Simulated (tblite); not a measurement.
## Geometry relaxation of C7H14OSi (part 1 of 4)

System: C7H14OSi.
Method: GFN2-xTB geometry optimisation, gas phase (tblite 0.8.0).

It belongs to a series of runs on one base structure; here: H on C replaced by C2H5.

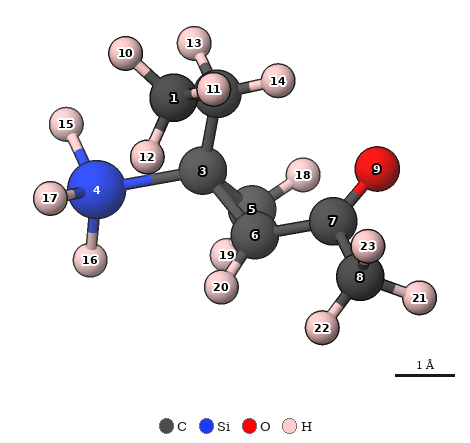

*The starting structure (ball-and-stick view, seen at a tilt; atoms are numbered from 1 in the order of the input).*

Bond lengths as drawn: C–C 1.47 to 1.52 Å, C–H 1.09 to 1.13 Å, C–O 1.22 Å, C–Si 1.87 Å and H–Si 1.44 to 1.50 Å.

Key numbers

- outcome: converged
- total energy: −759.1886 eV
- hardware: 1 CPU thread, shared host
- wall time: 2.4 s
- peak memory: 0.18 GiB

Input file
```
{"job": {"kind": "relax", "xc": "GFN2-xTB", "basis": "xTB"}, "charge": 0, "multiplicity": 1}
C     -1.774400     0.316900    -1.229700
C     -1.113100    -0.923100    -0.642800
C     -0.464100    -0.468500     0.625600
Si    -1.689900     0.252000     1.846200
C      0.688800    -1.076300     1.308600
C      0.874500     0.154300     0.461600
C      1.751300    -0.118900    -0.708900
C      2.604100     1.014600    -1.224500
O      1.837800    -1.195800    -1.271800
H     -2.882400     0.153800    -1.213300
H     -1.383400     0.530900    -2.235000
H     -1.531900     1.202800    -0.593000
H     -1.900700    -1.697100    -0.472700
H     -0.442600    -1.285300    -1.438800
H     -2.711300    -0.781500     2.105900
H     -0.979300     0.438600     3.156300
H     -2.324500     1.472100     1.417100
H      1.059000    -2.057700     0.894000
H      0.877200    -0.882700     2.396700
H      0.926200     1.174700     0.917800
H      3.652900     0.633600    -1.292600
H      2.604200     1.881500    -0.554300
H      2.316700     1.288300    -2.242600
```

The first line tells a small driver script what to run in tblite; the rest is the geometry in Å.

Launched with:
```bash
OMP_NUM_THREADS=1 python <driver script> task.json out
```

The program's output
```
step      E/eV     max force
  0    -758.27291    1.724
  1    -758.48219    0.721
  2    -758.56545    0.608
  3    -758.61734    0.524
  4    -758.66546    0.582
  5    -758.71090    0.629
  6    -758.75040    0.465
  7    -758.77010    0.270
  8    -758.78506    0.360
  9    -758.79848    0.361
 10    -758.81281    0.253
 11    -758.82900    0.332
 12    -758.84825    0.345
 13    -758.86869    0.447
 14    -758.88751    0.408
 15    -758.90292    0.287
 16    -758.91507    0.240
 17    -758.92522    0.220
 18    -758.93421    0.251
 19    -758.94171    0.194
 20    -758.94815    0.181
 21    -758.95401    0.164
 22    -758.95974    0.169
 23    -758.96540    0.156
 24    -758.97038    0.150
 25    -758.97437    0.139
 26    -758.97810    0.142
 27    -758.98252    0.165
 28    -758.98777    0.188
 29    -758.99309    0.183
 30    -758.99799    0.178
 31    -759.00318    0.182
 32    -759.00990    0.206
 33    -759.01834    0.250
 34    -759.02692    0.198
 35    -759.03390    0.160
 36    -759.03964    0.178
 37    -759.04553    0.175
 38    -759.05125    0.161
 39    -759.05565    0.165
 40    -759.05860    0.160
 41    -759.06166    0.141
 42    -759.06556    0.131
 43    -759.07005    0.157
 44    -759.07286    0.131
 45    -759.07502    0.112
 46    -759.07702    0.117
 47    -759.07960    0.144
 48    -759.08219    0.169
 49    -759.08489    0.145
 50    -759.08720    0.094
 51    -759.08946    0.090
 52    -759.09122    0.113
 53    -759.09358    0.111
 54    -759.09609    0.129
 55    -759.09922    0.119
 56    -759.10256    0.162
 57    -759.10630    0.235
 58    -759.10980    0.238
 59    -759.11450    0.172
 60    -759.11953    0.113
 61    -759.12221    0.109
 62    -759.12591    0.135
 63    -759.12939    0.124
 64    -759.13233    0.157
 65    -759.13472    0.126
 66    -759.13645    0.078
 67    -759.13816    0.074
 68    -759.13928    0.087
 69    -759.14085    0.090
 70    -759.14192    0.074
 71    -759.14290    0.066
 72    -759.14382    0.060
 73    -759.14481    0.058
 74    -759.14582    0.056
 75    -759.14682    0.064
 76    -759.14775    0.055
 77    -759.14853    0.065
 78    -759.14914    0.062
 79    -759.14967    0.064
 80    -759.15023    0.054
 81    -759.15092    0.046
 82    -759.15132    0.054
 83    -759.15181    0.059
 84    -759.15235    0.052
 85    -759.15300    0.057
 86    -759.15357    0.053
 87    -759.15403    0.047
 88    -759.15446    0.040
 89    -759.15493    0.047
 90    -759.15540    0.041
 91    -759.15582    0.053
 92    -759.15626    0.060
 93    -759.15683    0.068
 94    -759.15759    0.065
 95    -759.15858    0.059
 96    -759.15928    0.050
 97    -759.15982    0.050
 98    -759.16043    0.064
 99    -759.16134    0.064
100    -759.16249    0.070
101    -759.16394    0.095
102    -759.16535    0.113
103    -759.16736    0.108
104    -759.16907    0.096
105    -759.17099    0.092
106    -759.17208    0.097
107    -759.17320    0.109
108    -759.17410    0.069
109    -759.17529    0.056
110    -759.17602    0.070
111    -759.17696    0.076
112    -759.17766    0.059
113    -759.17819    0.048
114    -759.17868    0.057
115    -759.17923    0.064
116    -759.17994    0.054
117    -759.18076    0.073
118    -759.18124    0.075
119    -759.18182    0.057
120    -759.18228    0.052
121    -759.18275    0.042
122    -759.18308    0.042
123    -759.18331    0.067
124    -759.18359    0.041
125    -759.18385    0.027
126    -759.18407    0.025
127    -759.18432    0.032
128    -759.18445    0.024
129    -759.18453    0.023
130    -759.18464    0.023
131    -759.18480    0.031
132    -759.18501    0.042
133    -759.18521    0.035
134    -759.18538    0.032
135    -759.18557    0.031
136    -759.18579    0.038
137    -759.18601    0.032
138    -759.18615    0.021
139    -759.18625    0.019
140    -759.18634    0.022
141    -759.18647    0.028
142    -759.18662    0.029
143    -759.18678    0.023
144    -759.18693    0.027
145    -759.18708    0.028
146    -759.18725    0.029
147    -759.18746    0.027
148    -759.18766    0.025
149    -759.18783    0.025
150    -759.18795    0.022
151    -759.18803    0.031
152    -759.18811    0.024
153    -759.18822    0.017
154    -759.18831    0.020
155    -759.18843    0.018
156    -759.18850    0.016
157    -759.18855    0.016
158    -759.18859    0.012
159    -759.18862    0.010
```

Trajectory as extended XYZ (Å, eV, eV/Å), 36 of the 160 frames kept, from step=0 to step=159
```
23
Properties=species:S:1:pos:R:3:forces:R:3 step=0 energy=-758.27291
C    -1.7744    0.3169   -1.2297   -0.7920   0.7430   0.0500
C    -1.1131   -0.9231   -0.6428   -0.5960  -0.7920  -0.6540
C    -0.4641   -0.4685    0.6256   -0.8790  -0.4320   0.0580
Si   -1.6899    0.2520    1.8462   -0.1400  -0.3080   1.2540
C     0.6888   -1.0763    1.3086    0.9400  -1.1850   0.8270
C     0.8745    0.1543    0.4616    1.1560   1.1990  -0.1790
C     1.7513   -0.1189   -0.7089   -0.1220   0.1570  -0.6390
C     2.6041    1.0146   -1.2245    0.9880   0.1440   0.3620
O     1.8378   -1.1958   -1.2718   -0.3270   0.1680   0.4770
H    -2.8824    0.1538   -1.2133    0.9520   0.5650  -0.3860
H    -1.3834    0.5309   -2.2350   -0.5430  -0.0880   0.2940
H    -1.5319    1.2028   -0.5930   -0.3340  -0.5870  -0.8310
H    -1.9007   -1.6971   -0.4727    0.7030   0.3420   0.0390
H    -0.4426   -1.2853   -1.4388    0.1270  -0.3250   0.7840
H    -2.7113   -0.7815    2.1059    0.1300   0.1480  -0.1380
H    -0.9793    0.4386    3.1563   -0.2450   0.1030  -0.5440
H    -2.3245    1.4721    1.4171   -0.1690   0.4130   0.0320
H     1.0590   -2.0577    0.8940   -0.0800   1.3020   0.5770
H     0.8772   -0.8827    2.3967   -0.4470  -0.6720  -1.0660
H     0.9262    1.1747    0.9178    0.6110  -1.0310  -0.2740
H     3.6529    0.6336   -1.2926   -0.7240   0.2840   0.0150
H     2.6042    1.8815   -0.5543   -0.1120  -0.1510  -0.3350
H     2.3167    1.2883   -2.2426   -0.0960   0.0020   0.2750
23
Properties=species:S:1:pos:R:3:forces:R:3 step=5 energy=-758.71090
C    -1.7920    0.3146   -1.2471   -0.1900   0.1420  -0.1440
C    -1.1309   -0.9256   -0.6497    0.0050  -0.2850   0.0920
C    -0.4843   -0.4851    0.6419    0.0240   0.3660  -0.0690
Si   -1.7103    0.2482    1.9003    0.0660  -0.0020  -0.1690
C     0.7067   -1.0735    1.2912   -0.0280  -0.5440   0.3150
C     0.9078    0.1495    0.4543   -0.1730   0.4100   0.0760
C     1.7437   -0.0947   -0.7347   -0.0350  -0.2060   0.1450
C     2.6274    1.0264   -1.2151    0.0400  -0.0320   0.0550
O     1.7970   -1.1920   -1.2489    0.0390  -0.0310  -0.3240
H    -2.8703    0.2216   -1.2681   -0.1690  -0.0430  -0.0630
H    -1.4471    0.5264   -2.2469    0.0620  -0.1120  -0.3510
H    -1.5589    1.1915   -0.6538    0.0610   0.0960  -0.0570
H    -1.8704   -1.7064   -0.4632   -0.0480   0.0030   0.0600
H    -0.4089   -1.3406   -1.3565    0.0630  -0.0190   0.1900
H    -2.7219   -0.7850    2.0976   -0.0760  -0.0170   0.0160
H    -0.9824    0.4660    3.1434    0.0380   0.1150   0.1180
H    -2.3288    1.4931    1.4437   -0.0080   0.0280   0.1280
H     1.1079   -1.9960    0.9202    0.2310  -0.2050  -0.2720
H     0.8311   -0.9637    2.3559   -0.0990  -0.0400   0.1620
H     1.0279    1.1110    0.9227    0.2810   0.1340   0.2290
H     3.6464    0.6462   -1.2931   -0.0450   0.0840   0.0220
H     2.5957    1.8963   -0.5704    0.0070   0.0410   0.0370
H     2.3099    1.2987   -2.2135   -0.0450   0.1160  -0.1970
23
Properties=species:S:1:pos:R:3:forces:R:3 step=9 energy=-758.79848
C    -1.8093    0.3135   -1.2830    0.0980  -0.1460  -0.0380
C    -1.1402   -0.9263   -0.6408    0.0330   0.1520   0.0350
C    -0.4784   -0.4576    0.6424   -0.0240  -0.0960   0.0590
Si   -1.7108    0.2496    1.9073    0.0210   0.0710  -0.0050
C     0.6985   -1.1083    1.2944    0.0190   0.1710  -0.1240
C     0.9090    0.1598    0.4774    0.2690  -0.2180   0.1020
C     1.7385   -0.1024   -0.7288    0.0210   0.1410  -0.0050
C     2.6219    1.0305   -1.2125   -0.1010   0.0360  -0.0150
O     1.7786   -1.1822   -1.2826   -0.0770   0.1460   0.0130
H    -2.8942    0.2402   -1.3029    0.0340  -0.1440   0.0140
H    -1.4694    0.4979   -2.2997    0.0350  -0.1810  -0.0100
H    -1.5613    1.1991   -0.6998    0.0300  -0.0150  -0.1720
H    -1.8724   -1.7138   -0.4422   -0.0230   0.1480   0.0840
H    -0.3848   -1.3687   -1.2934   -0.1060   0.0940  -0.0840
H    -2.7345   -0.7843    2.0960    0.0620   0.0760   0.0100
H    -0.9817    0.4973    3.1528   -0.0230   0.0230   0.0230
H    -2.3317    1.5065    1.4793    0.0080  -0.0260   0.0530
H     1.1606   -1.9998    0.8870   -0.1830   0.0510  -0.0500
H     0.7950   -1.0136    2.3684   -0.0130  -0.1070  -0.0640
H     1.1209    1.1037    0.9678   -0.0300  -0.1310   0.0910
H     3.6440    0.6639   -1.2901   -0.0170   0.0170   0.0000
H     2.5928    1.9056   -0.5713   -0.0300  -0.0290   0.0470
H     2.3042    1.3163   -2.2156   -0.0020  -0.0310   0.0360
23
Properties=species:S:1:pos:R:3:forces:R:3 step=14 energy=-758.88751
C    -1.8059    0.2758   -1.3438    0.0090   0.1140   0.0400
C    -1.1326   -0.8938   -0.6109    0.0180  -0.0820  -0.0910
C    -0.4533   -0.4263    0.6594    0.0710   0.1570  -0.0710
Si   -1.6868    0.2807    1.9190    0.0490   0.0330   0.1270
C     0.6969   -1.1394    1.2833   -0.0600  -0.1900   0.0620
C     0.9869    0.1304    0.5419   -0.3300   0.1960  -0.1380
C     1.7397   -0.0703   -0.7182   -0.0370  -0.0570  -0.0520
C     2.5983    1.0634   -1.2091    0.1170   0.0510   0.0630
O     1.7190   -1.1150   -1.3360   -0.0690  -0.0770   0.0260
H    -2.8918    0.1809   -1.3363    0.1230   0.0170  -0.0230
H    -1.4722    0.3592   -2.3775   -0.0500  -0.1140   0.0680
H    -1.5471    1.2071   -0.8455   -0.0370   0.0890  -0.0880
H    -1.8860   -1.6469   -0.3707    0.0790  -0.0490   0.0820
H    -0.4029   -1.3592   -1.2679    0.0620  -0.1470  -0.0390
H    -2.7179   -0.7454    2.1014    0.0670   0.0070   0.0160
H    -0.9899    0.5455    3.1793    0.0520  -0.0370   0.0170
H    -2.3370    1.5261    1.5376   -0.0130   0.1360  -0.1460
H     1.1256   -2.0078    0.8096   -0.1600  -0.2470   0.0160
H     0.7540   -1.1240    2.3608    0.1500  -0.0930   0.0280
H     1.2178    1.0384    1.0812    0.0090   0.0030   0.0700
H     3.6213    0.6976   -1.2852    0.0310   0.0270   0.0050
H     2.5709    1.9173   -0.5453   -0.0360   0.1710  -0.0410
H     2.2882    1.3326   -2.2172   -0.0450   0.0910   0.0690
23
Properties=species:S:1:pos:R:3:forces:R:3 step=18 energy=-758.93421
C    -1.7936    0.2630   -1.3686   -0.0110  -0.0570  -0.0590
C    -1.1195   -0.8842   -0.6034   -0.0360   0.0180   0.0580
C    -0.4429   -0.3942    0.6622   -0.1130  -0.1280   0.0770
Si   -1.6683    0.3137    1.9368   -0.0230   0.0670  -0.0710
C     0.6833   -1.1695    1.2721   -0.0650   0.0430  -0.0790
C     0.9858    0.1312    0.5543    0.1450  -0.1800   0.0990
C     1.7295   -0.0531   -0.7178   -0.0310   0.0400   0.0620
C     2.5971    1.0892   -1.1949   -0.1030  -0.0280   0.0150
O     1.6746   -1.0858   -1.3532    0.0860   0.0730  -0.0190
H    -2.8722    0.1530   -1.3553   -0.1090   0.0680   0.0480
H    -1.4808    0.2632   -2.4071    0.0450   0.0390  -0.0910
H    -1.5446    1.2310   -0.9416    0.0470  -0.0150  -0.0050
H    -1.8745   -1.6183   -0.3169    0.0300  -0.0880  -0.0210
H    -0.4062   -1.3817   -1.2628    0.0010  -0.0390   0.1570
H    -2.6919   -0.7221    2.1094    0.0480   0.0140   0.0330
H    -0.9784    0.5630    3.2026    0.0690  -0.0070   0.0000
H    -2.3353    1.5562    1.5375    0.0990  -0.0130  -0.0770
H     1.0593   -2.0558    0.7767   -0.1500   0.0030  -0.0140
H     0.7666   -1.2030    2.3514    0.0680   0.0540  -0.1050
H     1.2626    0.9932    1.1489   -0.0360   0.0200  -0.0620
H     3.6198    0.7227   -1.2804   -0.0150   0.0950   0.0520
H     2.5524    1.9552   -0.5407    0.0360  -0.0420  -0.0400
H     2.2722    1.3600   -2.1991    0.0180   0.0620   0.0430
23
Properties=species:S:1:pos:R:3:forces:R:3 step=23 energy=-758.96540
C    -1.7917    0.2423   -1.3969   -0.0050  -0.0050   0.0430
C    -1.1240   -0.8828   -0.5840   -0.0700  -0.0250  -0.0810
C    -0.4503   -0.3887    0.6793    0.0250   0.0360  -0.0900
Si   -1.6548    0.3487    1.9419    0.0230  -0.0450   0.0840
C     0.6597   -1.1977    1.2582    0.0290  -0.0330   0.0360
C     1.0022    0.1008    0.5744   -0.0920   0.0660  -0.1070
C     1.7235   -0.0386   -0.7078    0.0400  -0.0020  -0.0990
C     2.5794    1.1133   -1.1799    0.0290   0.0790   0.0130
O     1.6677   -1.0529   -1.3718    0.0480  -0.0580  -0.0560
H    -2.8777    0.1591   -1.3580    0.0880   0.0150  -0.0280
H    -1.4812    0.2080   -2.4419   -0.0660  -0.0510   0.1160
H    -1.5268    1.2278   -1.0127    0.0690  -0.1120   0.0120
H    -1.8674   -1.6267   -0.2909   -0.0930   0.0110  -0.0200
H    -0.4029   -1.4061   -1.2118    0.0550   0.0330   0.0100
H    -2.6622   -0.7001    2.1284   -0.0220   0.0470   0.0410
H    -0.9506    0.5742    3.2087    0.0170   0.0480  -0.0600
H    -2.3027    1.5829    1.5063    0.0540   0.0480  -0.0470
H     0.9677   -2.0950    0.7426    0.0070  -0.0320  -0.0630
H     0.7931   -1.2418    2.3259   -0.0400  -0.0220   0.1340
H     1.2791    0.9578    1.1754    0.0080  -0.0340   0.0340
H     3.6090    0.7652   -1.2598   -0.0220   0.0060   0.0130
H     2.5448    1.9812   -0.5334   -0.0660   0.0370   0.1120
H     2.2615    1.3961   -2.1820   -0.0160  -0.0080   0.0030
23
Properties=species:S:1:pos:R:3:forces:R:3 step=27 energy=-758.98252
C    -1.7895    0.2225   -1.4037    0.0270   0.0160   0.0030
C    -1.1351   -0.8924   -0.5775    0.0630  -0.0420   0.0390
C    -0.4539   -0.3846    0.6790   -0.0590  -0.0890   0.0570
Si   -1.6424    0.3642    1.9493    0.0020   0.0390  -0.0750
C     0.6500   -1.2146    1.2531   -0.0380   0.0280  -0.0590
C     0.9986    0.0869    0.5650    0.0090  -0.0430   0.0380
C     1.7265   -0.0316   -0.7198   -0.0590  -0.0130   0.0400
C     2.5698    1.1427   -1.1668   -0.0380  -0.0690   0.0330
O     1.6806   -1.0389   -1.3957    0.0550   0.0500  -0.0250
H    -2.8728    0.1689   -1.3633   -0.0580  -0.0120   0.0560
H    -1.4943    0.1640   -2.4462    0.0210  -0.0850  -0.0790
H    -1.4937    1.2030   -1.0453    0.0770   0.0680   0.0790
H    -1.8869   -1.6296   -0.2851    0.0070   0.0090  -0.0120
H    -0.3913   -1.4123   -1.1798   -0.0460  -0.0460  -0.0990
H    -2.6535   -0.6757    2.1527   -0.0450   0.0480   0.0420
H    -0.9250    0.5960    3.2017    0.0450   0.0690   0.0200
H    -2.2633    1.6041    1.4781    0.0500  -0.0180   0.0180
H     0.9149   -2.1155    0.7133    0.0740   0.0500   0.0820
H     0.7953   -1.2683    2.3262   -0.0540  -0.0190  -0.1550
H     1.2873    0.9233    1.1909   -0.0010  -0.0050  -0.0450
H     3.5991    0.7951   -1.2429    0.0260   0.0610   0.0090
H     2.5224    2.0006   -0.5016   -0.0740  -0.0710  -0.0300
H     2.2524    1.4191   -2.1717    0.0160   0.0760   0.0600
```

Hardware used: one thread of Arm Neoverse N1. The machine was shared with other jobs.
